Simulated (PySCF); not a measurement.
## Electronic structure of GaGe (quartet) in real space

```xyz
2

Ga    0.0000    0.0000   -1.2906
Ge    0.0000    0.0000    1.2034
```

These are results of PySCF 2.14.0, PBE0/cc-pVDZ(-PP), non-relativistic Hamiltonian with scalar-relativistic core potentials where named, at a bond length of 2.494 Å, not measurements.

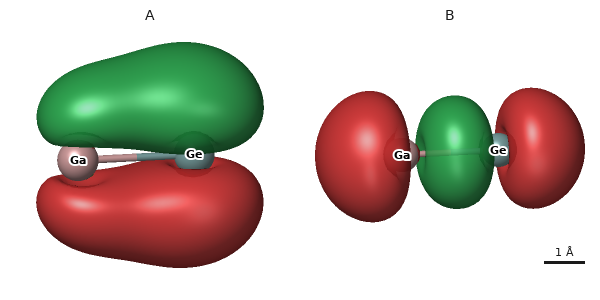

Figure 1. Two frontier α-spin orbitals, each drawn at the value that holds 80 % of its norm (green and red are the two phases), in no order; of a degenerate pair one member is drawn.

Q: Label each orbital by symmetry, say whether it is occupied, and order them by energy.

A: Orbital B: σ, occupied in this spin, −5.62 eV; shared between the atoms (Ga 50 %, Ge 50 %).
Orbital A: π, occupied in this spin, −5.52 eV; mainly on Ge (75 %).

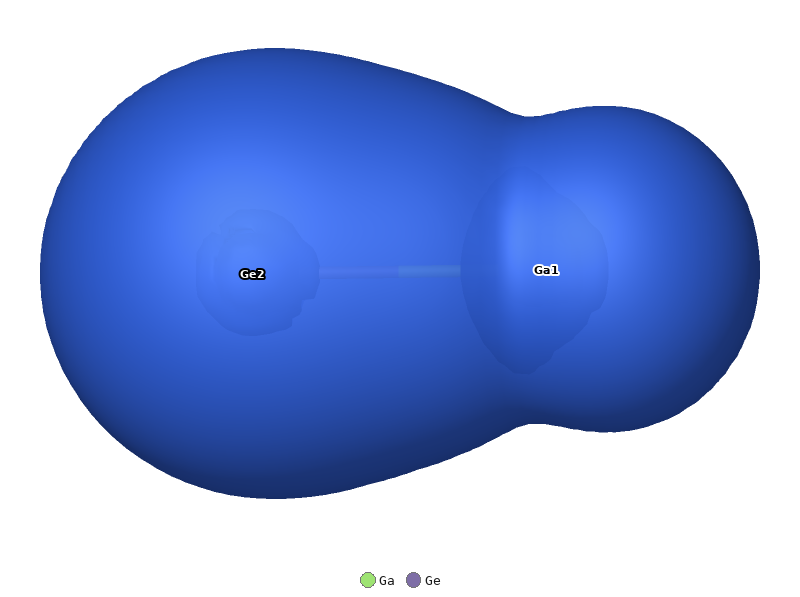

Figure 2. Isosurfaces of the spin density at +0.02 (blue) and −0.02 e/Å³ (red), seen from one side.

Q: Where is the unpaired spin?

A: The unpaired spin (3 electrons) lies mostly on Ge2 (about 2.0) and Ga1 (about 1.0), in electrons by Hirshfeld's partition. Only one sign reaches the isovalue.

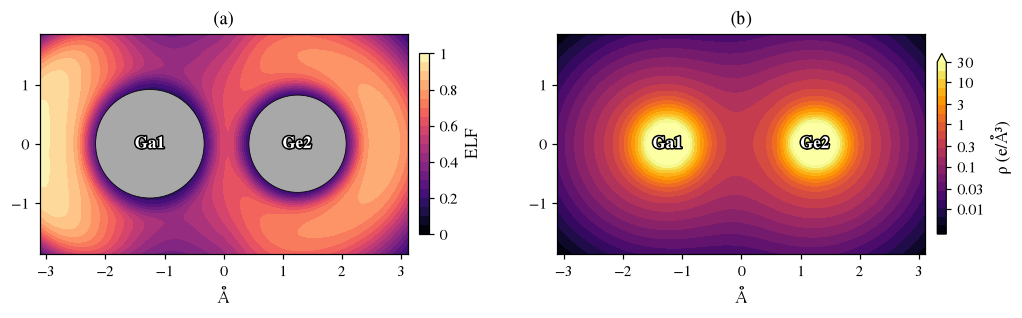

Figure 3. (a) electron localisation function; (b) electron density on a plane that holds the molecular axis. Grey discs cover the atomic cores in the ELF map.

Q: Interpret the plot.

A: The plane passes through Ga and Ge nuclei.
Ga–Ge (2.49 Å): ρ at the midpoint is about 0.38 e/Å³; the ELF reaches about 0.60 near the midpoint.
The ELF also peaks beside Ge2, away from the bonds: non-bonding electrons, paired or unpaired.
